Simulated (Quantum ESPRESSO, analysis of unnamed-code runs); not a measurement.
# C (Fd-3m):N_C, the line between charges +1/0 (Quantum ESPRESSO)

How strongly does a change of charge (+1/0) at N_C couple to the lattice of C (Fd-3m)? Model: a cell of 64 host atoms with 1 C taken out and 1 N put in.

Calculated with Quantum ESPRESSO 7.5; Quantum ESPRESSO plane-wave DFT, LDA, GBRV 1.5 LDA potentials; two charge states of a defect supercell and the line between their minima.

## 1. Starting point

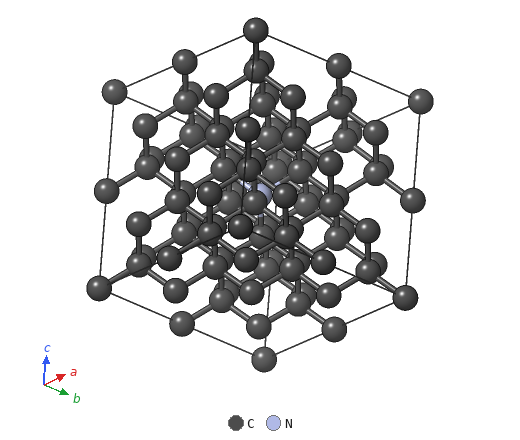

The starting structure, seen from a free direction (carbon dark grey, nitrogen light blue). Bonds to atoms that aren't drawn are left out. Some periodic images of atoms are drawn too.

The cell holds 64 atoms: 63 C and 1 N. Its edges and angles: a = 7.064 Å, b = 7.064 Å, c = 7.064 Å, α = 90.0°, β = 90.0°, γ = 90.0°. It derives from C. Nearest the centre at fractional (0.500, 0.500, 0.500): N57 at 0.01 Å, C61 at 1.53 Å, C16 at 1.54 Å, C23 at 1.54 Å, C38 at 1.54 Å, C58 at 2.49 Å, C12 at 2.49 Å, C60 at 2.50 Å. The cell carries charge +1.

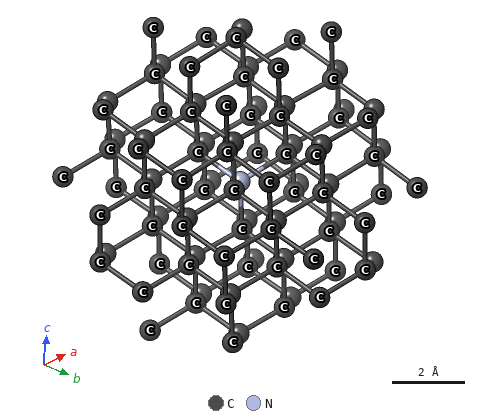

The atoms within 5 Å of the centre.

The host's cell was relaxed beforehand at this level; the supercell's shortest repeat is 7.1 Å, and it is sampled at the zone centre.

## 2. Relaxation at charge +1

Each charge is relaxed from slightly displaced atoms, without symmetry and at a held total moment; a net charge is offset by a uniform background.

Input file pw.in:

```
&CONTROL
  calculation = 'relax'
  prefix = 'pwscf'
  outdir = './tmp'
  pseudo_dir = './pseudo'
  tprnfor = .true.
  disk_io = 'low'
  nstep = 90
  forc_conv_thr = 0.00047
  etot_conv_thr = 0.0001
/
&SYSTEM
  ibrav = 0
  A = 7.06415252
  nat = 64
  ntyp = 2
  ecutwfc = 45
  ecutrho = 360
  nbnd = 136
  occupations = 'smearing'
  smearing = 'fd'
  degauss = 0.00073499
  tot_charge = 1
  nosym = .true.
/
&ELECTRONS
  conv_thr = 6d-08
  electron_maxstep = 100
  mixing_beta = 0.5
/
&IONS
  ion_dynamics = 'bfgs'
/
ATOMIC_SPECIES
C     12.0110 c_lda_v1.2.uspp.F.UPF
N     14.0070 n_lda_v1.2.uspp.F.UPF
CELL_PARAMETERS alat
   1.0000000003    0.0000000000    0.0000000000
   0.0000000000    1.0000000003    0.0000000000
   0.0000000000    0.0000000000    1.0000000003
ATOMIC_POSITIONS alat
C      0.0000026121    0.0006343554   -0.0005821035
C     -0.0018910800    0.2490345535    0.2478943408
C      0.2501277088    0.0028458090    0.2489548502
C      0.2486824855    0.2510401292    0.0007578128
C      0.1252238363    0.1230242470    0.1249378868
C      0.1264764047    0.3721456990    0.3740283002
C      0.3709629495    0.1222617995    0.3710892655
C      0.3745008083    0.3723087081    0.1255760019
C      0.0003328448   -0.0003969286    0.4946559202
C     -0.0011438589    0.2498970133    0.7502406001
C      0.2467509144   -0.0010144599    0.7479222158
C      0.2482825175    0.2522527090    0.4982852835
C      0.1249309435    0.1268779108    0.6237607848
C      0.1247628125    0.3752345593    0.8751354343
C      0.3723987203    0.1251616760    0.8778853218
C      0.3717147978    0.3768248107    0.6252534361
C     -0.0013620963    0.5042476785    0.0016185800
C     -0.0025465664    0.7501582277    0.2512245410
C      0.2495991407    0.5014500897    0.2498587574
C      0.2514168315    0.7530545547   -0.0014346992
C      0.1254313439    0.6240162143    0.1252702414
C      0.1224791148    0.8737699130    0.3745833982
C      0.3769084326    0.6274317611    0.3721896252
C      0.3733126589    0.8763736330    0.1207693019
C     -0.0009834935    0.4997934214    0.5026691419
C      0.0014638781    0.7493051962    0.7492173673
C      0.2494687359    0.5032350578    0.7490911333
C      0.2493551661    0.7507486867    0.4997435565
C      0.1245810873    0.6226343934    0.6249755355
C      0.1240581010    0.8774761524    0.8763867664
C      0.3749487336    0.6264192384    0.8742783223
C      0.3772340820    0.8749885348    0.6262387525
C      0.4972589213    0.0007361394   -0.0035847275
C      0.4956781888    0.2493534748    0.2480890965
C      0.7503483494    0.0047665094    0.2482339216
C      0.7486751203    0.2504361542    0.0010468629
C      0.6246254201    0.1245627282    0.1264916077
C      0.6261039705    0.3728050960    0.3748318667
C      0.8750749282    0.1227609106    0.3755517417
C      0.8731782180    0.3770640836    0.1254092761
C      0.5001896332   -0.0012549878    0.4997481444
C      0.4957579917    0.2475975729    0.7507704531
C      0.7454802074    0.0017976860    0.7462923442
C      0.7516068564    0.2482046742    0.5016541074
C      0.6252780616    0.1217366894    0.6276524388
C      0.6280613168    0.3748602702    0.8744183672
C      0.8746605392    0.1229293646    0.8773327360
C      0.8738472251    0.3748913025    0.6233155170
C      0.4986705984    0.4972868824    0.0026692572
C      0.4996728110    0.7520510352    0.2500282935
C      0.7485255059    0.4993063176    0.2488104072
C      0.7500169005    0.7492031597   -0.0006368529
C      0.6220727389    0.6232867460    0.1285122208
C      0.6235747056    0.8727617407    0.3757162778
C      0.8779881977    0.6219125294    0.3745572254
C      0.8736579018    0.8712606568    0.1265605412
N      0.4999502194    0.5001516995    0.4984025442
C      0.5009656874    0.7488548578    0.7496965600
C      0.7476467226    0.4974177312    0.7528358645
C      0.7489232156    0.7506193534    0.4999282496
C      0.6240632738    0.6239213974    0.6263379156
C      0.6243590154    0.8746784252    0.8750471854
C      0.8774981944    0.6264449951    0.8758124125
C      0.8738033144    0.8720655320    0.6270162291
K_POINTS gamma
```

Command:

```
> OMP_NUM_THREADS=1 mpirun -n 4 pw.x -in pw.in > pw.out
```

The log of the run:

```text
[shortened: banners, details of potentials and solvers, and blank lines are left out]
     gamma-point specific algorithms are used
     bravais-lattice index     =            0
     lattice parameter (alat)  =      13.3493  a.u.
     unit-cell volume          =    2378.9034 (a.u.)^3
     number of atoms/cell      =           64
     number of atomic types    =            2
     number of electrons       =       256.00
     number of Kohn-Sham states=          136
     kinetic-energy cutoff     =      45.0000  Ry
     charge density cutoff     =     360.0000  Ry
     scf convergence threshold =      6.0E-08
     mixing beta               =       0.5000
     number of iterations used =            8  plain     mixing
     energy convergence thresh.=      1.0E-04
     force convergence thresh. =      4.7E-04
     Exchange-correlation= SLA  PZ   NOGX NOGC
                           (   1   1   0   0   0   0   0)
     nstep                     =           90
     crystal axes: (cart. coord. in units of alat)
               a(1) = (   1.000000   0.000000   0.000000 )
               a(2) = (   0.000000   1.000000   0.000000 )
               a(3) = (   0.000000   0.000000   1.000000 )
     PseudoPot. # 1 for C  read from file:
     c_lda_v1.2.uspp.F.UPF
     Pseudo is Ultrasoft + core correction, Zval =  4.0
     PseudoPot. # 2 for N  read from file:
     n_lda_v1.2.uspp.F.UPF
     Pseudo is Ultrasoft + core correction, Zval =  5.0
     atomic species   valence    mass     pseudopotential
     C                 4.00    12.01100     C ( 1.00)
     N                 5.00    14.00700     N ( 1.00)
     No symmetry found
     site n.     atom                  positions (alat units)
         1        C      tau(   1) = (   0.0000026   0.0006344  -0.0005821  )
         2        C      tau(   2) = (  -0.0018911   0.2490346   0.2478943  )
         3        C      tau(   3) = (   0.2501277   0.0028458   0.2489549  )
         4        C      tau(   4) = (   0.2486825   0.2510401   0.0007578  )
[...]
number of k points=     1  Fermi-Dirac smearing, width (Ry)=  0.0007
                       cart. coord. in units 2pi/alat
        k(    1) = (   0.0000000   0.0000000   0.0000000), wk =   2.0000000
     Dense  grid:   137277 G-vectors     FFT dimensions: (  81,  81,  81)
     Smooth grid:    48617 G-vectors     FFT dimensions: (  60,  60,  60)
     starting charge     256.9978, renormalised to     256.0000
     Self-consistent Calculation
     iteration #  1     ecut=    45.00 Ry     beta= 0.50
     total energy              =    -746.92701837 Ry
     estimated scf accuracy    <       4.59304446 Ry
     iteration #  2     ecut=    45.00 Ry     beta= 0.50
     total energy              =    -746.86838288 Ry
     estimated scf accuracy    <       0.68906546 Ry
     iteration #  3     ecut=    45.00 Ry     beta= 0.50
     total energy              =    -746.93682136 Ry
     estimated scf accuracy    <       0.08961627 Ry
[...]
estimated scf accuracy    <       0.00004146 Ry
     iteration #  7     ecut=    45.00 Ry     beta= 0.50
     total energy              =    -746.95315297 Ry
     estimated scf accuracy    <       0.00000320 Ry
     iteration #  8     ecut=    45.00 Ry     beta= 0.50
     total energy              =    -746.95315344 Ry
     estimated scf accuracy    <       0.00000052 Ry
     iteration #  9     ecut=    45.00 Ry     beta= 0.50
     End of self-consistent calculation
          k = 0.0000 0.0000 0.0000 (  6075 PWs)   bands (ev):
    -8.6659  -7.1596  -5.7845  -5.7487  -5.7151  -5.6668  -5.6259  -4.5530
    -3.6521  -3.6234  -3.5891  -3.5021  -3.4759  -3.4518  -3.4392  -3.4215
    -3.4053  -3.3669  -3.3447  -2.2318  -2.0602  -2.0175  -2.0016  -0.3905
    -0.1486  -0.1255  -0.0928   0.3347   0.6827   0.7099   0.7538   0.8467
[...]
the Fermi energy is    15.0692 ev
!    total energy              =    -746.95315354 Ry
     estimated scf accuracy    <       0.00000003 Ry
     smearing contrib. (-TS)   =       0.00000000 Ry
     internal energy E=F+TS    =    -746.95315354 Ry
     The total energy is F=E-TS. E is the sum of the following terms:
     one-electron contribution =     260.56745532 Ry
     hartree contribution      =      62.79255112 Ry
     xc contribution           =    -237.36316684 Ry
     ewald contribution        =    -832.94999313 Ry
     convergence has been achieved in   9 iterations
     Forces acting on atoms (cartesian axes, Ry/au):
     atom    1 type  1   force =    -0.00960543   -0.03359071    0.02027735
     atom    2 type  1   force =     0.02023407    0.00838786    0.02190499
     atom    3 type  1   force =    -0.03208579   -0.06295523   -0.01473734
     atom    4 type  1   force =    -0.00472098   -0.01667530    0.00037553
[...]
Total force =     0.387938     Total SCF correction =     0.000306
     BFGS Geometry Optimization
     Energy error            =      1.5E-01 Ry
     Gradient error          =      8.3E-02 Ry/Bohr
     number of scf cycles    =   1
     number of bfgs steps    =   0
     energy             new  =    -746.9531535382 Ry
     new trust radius        =       0.1154590394 bohr
     new conv_thr            =       0.0000000600 Ry
[...]
the Fermi energy is    15.1464 ev
!    total energy              =    -747.01191196 Ry
[...]
convergence has been achieved in   6 iterations
     Forces acting on atoms (cartesian axes, Ry/au):
[...]
Total force =     0.021385     Total SCF correction =     0.000103
[...]
number of scf cycles    =   4
     number of bfgs steps    =   3
     energy             old  =    -747.0110766401 Ry
     energy             new  =    -747.0119119581 Ry
     CASE: energy            _new < energy            _old
     new trust radius        =       0.0080601746 bohr
[...]
ATOMIC_POSITIONS (alat)
[...]
Self-consistent Calculation
[...]
k = 0.0000 0.0000 0.0000 (  6075 PWs)   bands (ev):
[...]
the Fermi energy is    15.1461 ev
!    total energy              =    -747.01231606 Ry
[...]
convergence has been achieved in   6 iterations
     Forces acting on atoms (cartesian axes, Ry/au):
[...]
Total force =     0.011036     Total SCF correction =     0.000096
[...]
number of scf cycles    =   5
     number of bfgs steps    =   4
     energy             old  =    -747.0119119581 Ry
     energy             new  =    -747.0123160590 Ry
     CASE: energy            _new < energy            _old
     new trust radius        =       0.0059047117 bohr
[...]
ATOMIC_POSITIONS (alat)
[...]
Self-consistent Calculation
[...]
k = 0.0000 0.0000 0.0000 (  6075 PWs)   bands (ev):
[...]
the Fermi energy is    15.1450 ev
!    total energy              =    -747.01243725 Ry
[...]
convergence has been achieved in   6 iterations
     Forces acting on atoms (cartesian axes, Ry/au):
[...]
Total force =     0.004722     Total SCF correction =     0.000062
[...]
number of scf cycles    =   6
     number of bfgs steps    =   5
     energy             old  =    -747.0123160590 Ry
     energy             new  =    -747.0124372467 Ry
     CASE: energy            _new < energy            _old
     new trust radius        =       0.0022857249 bohr
[...]
ATOMIC_POSITIONS (alat)
[...]
Self-consistent Calculation
[...]
k = 0.0000 0.0000 0.0000 (  6075 PWs)   bands (ev):
[...]
the Fermi energy is    15.1450 ev
!    total energy              =    -747.01245557 Ry
[...]
convergence has been achieved in   6 iterations
     Forces acting on atoms (cartesian axes, Ry/au):
[...]
Total force =     0.002386     Total SCF correction =     0.000015
[...]
number of scf cycles    =   7
     number of bfgs steps    =   6
     energy             old  =    -747.0124372467 Ry
     energy             new  =    -747.0124555654 Ry
     CASE: energy            _new < energy            _old
     new trust radius        =       0.0011972087 bohr
[...]
ATOMIC_POSITIONS (alat)
[...]
Self-consistent Calculation
     iteration #  1     ecut=    45.00 Ry     beta= 0.50
     total energy              =    -747.01246091 Ry
     estimated scf accuracy    <       0.00000194 Ry
     iteration #  2     ecut=    45.00 Ry     beta= 0.50
     total energy              =    -747.01246127 Ry
     estimated scf accuracy    <       0.00000025 Ry
     iteration #  3     ecut=    45.00 Ry     beta= 0.50
     total energy              =    -747.01246136 Ry
     estimated scf accuracy    <       0.00000005 Ry
     iteration #  4     ecut=    45.00 Ry     beta= 0.50
     total energy              =    -747.01246130 Ry
     estimated scf accuracy    <          5.4E-09 Ry
     iteration #  5     ecut=    45.00 Ry     beta= 0.50
     total energy              =    -747.01246130 Ry
     estimated scf accuracy    <          6.3E-10 Ry
     iteration #  6     ecut=    45.00 Ry     beta= 0.50
     End of self-consistent calculation
          k = 0.0000 0.0000 0.0000 (  6075 PWs)   bands (ev):
    -8.6715  -7.1395  -5.7457  -5.7455  -5.7453  -5.6282  -5.6279  -4.5485
    -3.6166  -3.6166  -3.6163  -3.4681  -3.4679  -3.4678  -3.4053  -3.4050
    -3.4049  -3.3715  -3.3712  -2.1921  -2.0236  -2.0236  -2.0235  -0.3857
    -0.1090  -0.1089  -0.1089   0.3075   0.7290   0.7291   0.7292   0.8438
[...]
the Fermi energy is    15.1448 ev
!    total energy              =    -747.01246130 Ry
     estimated scf accuracy    <          7.4E-11 Ry
     smearing contrib. (-TS)   =       0.00000000 Ry
     internal energy E=F+TS    =    -747.01246130 Ry
     The total energy is F=E-TS. E is the sum of the following terms:
     one-electron contribution =     260.77129164 Ry
     hartree contribution      =      62.69914110 Ry
     xc contribution           =    -237.34905311 Ry
     ewald contribution        =    -833.13384093 Ry
     convergence has been achieved in   6 iterations
     Forces acting on atoms (cartesian axes, Ry/au):
     atom    1 type  1   force =    -0.00004585   -0.00012785   -0.00003046
     atom    2 type  1   force =     0.00002589    0.00003336   -0.00003437
     atom    3 type  1   force =    -0.00003297   -0.00008218    0.00007007
     atom    4 type  1   force =    -0.00009068   -0.00001468    0.00004601
[...]
Total force =     0.000875     Total SCF correction =     0.000016
     Energy error            =      5.7E-06 Ry
     Gradient error          =      2.1E-04 Ry/Bohr
     bfgs converged in   8 scf cycles and   7 bfgs steps
     (criteria: energy <  1.0E-04 Ry, force <  4.7E-04 Ry/Bohr)
     End of BFGS Geometry Optimization
     Final energy             =    -747.0124613013 Ry
Begin final coordinates
ATOMIC_POSITIONS (alat)
C               -0.0007028853       -0.0001714402       -0.0001370585
C               -0.0007589276        0.2497172338        0.2497773936
C                0.2492107279       -0.0002192760        0.2497655121
C                0.2492200318        0.2497292872       -0.0001910753
[...]
End final coordinates
   JOB DONE.
```

Run time: 49 s. Hardware: 4 MPI ranks of Arm Neoverse V1, shared host; peak memory 0.61 GiB.

The steps of the relaxation:

```csv
step,energy less that of the first step (eV)
0,0.0000
1,-0.6369
2,-0.7881
3,-0.7994
4,-0.8049
5,-0.8066
6,-0.8068
7,-0.8069
```

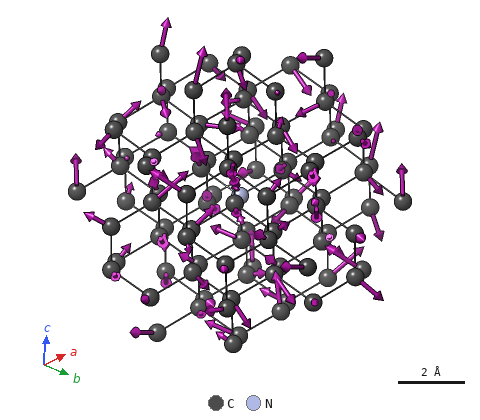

Displacements in the relaxation near the centre, exaggerated; the longest in the cell stands for 0.04 Å.

The atoms that moved most (Å):

```csv
atom,dx,dy,dz,length
C43,0.027,-0.014,0.026,0.040
C7,0.023,0.016,0.026,0.039
C9,-0.007,0.002,0.037,0.038
C42,0.032,0.018,-0.008,0.037
C35,-0.007,-0.035,0.011,0.037
C17,0.005,-0.032,-0.013,0.034
C53,0.016,0.011,-0.028,0.034
C24,0.004,-0.012,0.030,0.033
```

Levels next to the filling edge at the end (bands from 1, the run's own zero):

```csv
spin,band,energy (eV),filled by count
both,124,10.890,yes
both,125,10.890,yes
both,126,13.623,yes
both,127,13.623,yes
both,128,13.623,yes
both,129,17.198,no
both,130,17.882,no
both,131,17.882,no
both,132,17.883,no
both,133,18.169,no
```

From the first step to the last the energy fell by 0.807 eV, and the largest move was 0.040 Å (C43).

(Part 1 of 2 ends here.)

[Logs are printed without paths, hosts, clocks, repeated set-up lines and the standing remarks that a program may print on its own settings, such as how far it seeks lower states.]

[Hosts, paths, dates, database ids (printed as entryN), source tags and the programs' standing remarks are cut or masked in the printed files.]
